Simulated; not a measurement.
# Electrostatic potential of Ga₂STe bilayer, like faces together

Ga₂STe bilayer, like faces together between vacuum on both sides (PBEsol-D3(BJ), 12 × 12 k-points in the plane). The curve is the electrostatic potential energy of an electron, averaged over planes parallel to the surface; zero is the valence edge.

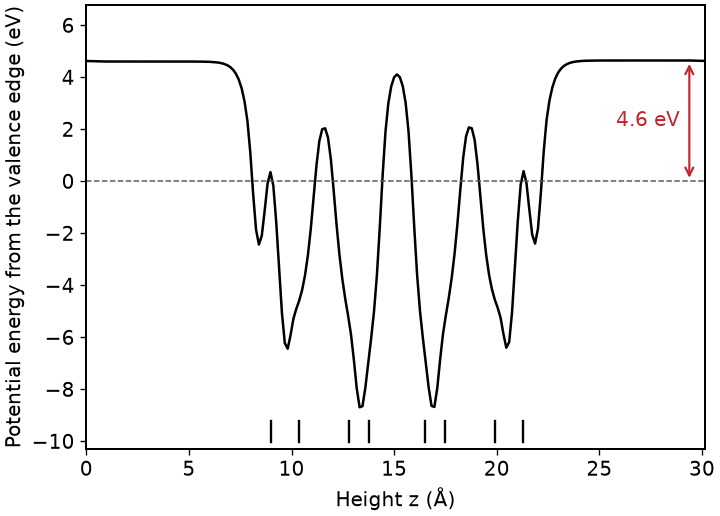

Away from the layers the potential is flat, and its height above the valence edge is the ionisation energy: 4.6 eV on both faces. The ticks at the foot mark the eight atomic layers, 12.3 Å from the first to the last. Near the atoms the curve depends on how their cores are smoothed; only its flat parts count here. PBEsol puts the valence edge too high as a rule, so measured ionisation energies tend to be larger. Whether such a sheet can be made isn't tested here.

Values given without a source come from calculations.

Cost of the run (SCF, bands and DOS, PBEsol-D3(BJ), Ga2TeS, 8 atoms, k-mesh 12×12×1, cutoff 420 eV): 57 s of wall time on 4 threads of Intel Xeon Platinum 8259CL at 2.50GHz (Skylake/Cascade Lake), shared host.
